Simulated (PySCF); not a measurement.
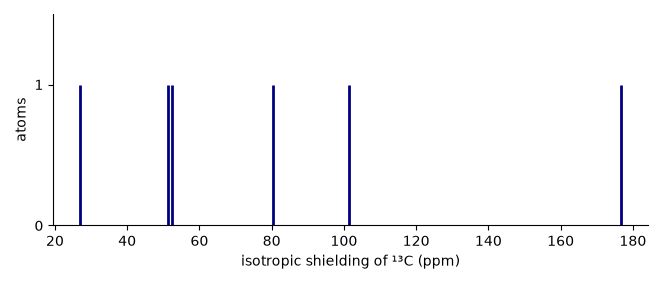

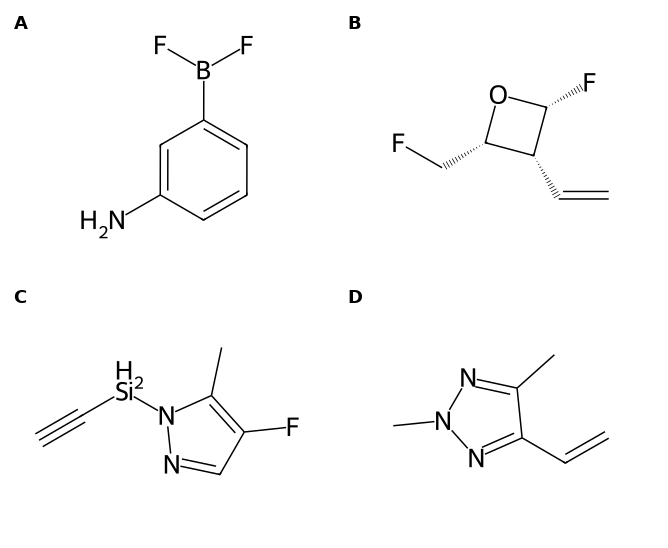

The sticks are computed shieldings of one of the molecules, for one fixed geometry (GFN2-xTB) with near-equal lines merged to their mean. Low shielding means a high chemical shift. Method: GIAO PBE0/pcSseg-1 NMR shielding, non-relativistic, gas phase (PySCF 2.14.0).

Match the spectrum to a structure.

Answer. C, `C#C[SiH2]n1ncc(F)c1C`. Its 6 C atoms give lines at 27.0, 51.3, 52.5, 80.4, 101.3, 176.6 ppm.

The geometry is semi-empirical. Around Si such bond lengths and angles can be off by a tenth of an ångström or more and by several degrees, and values that hang on the shape move with them.

Time and hardware: 4 timed runs behind this (PBE0/pcSseg-1 NMR shielding; inputs of 16 to 18 atoms) took 60 to 73 s of wall time each, on one thread of Arm Neoverse N1. The hosts were shared, so the times are rough.
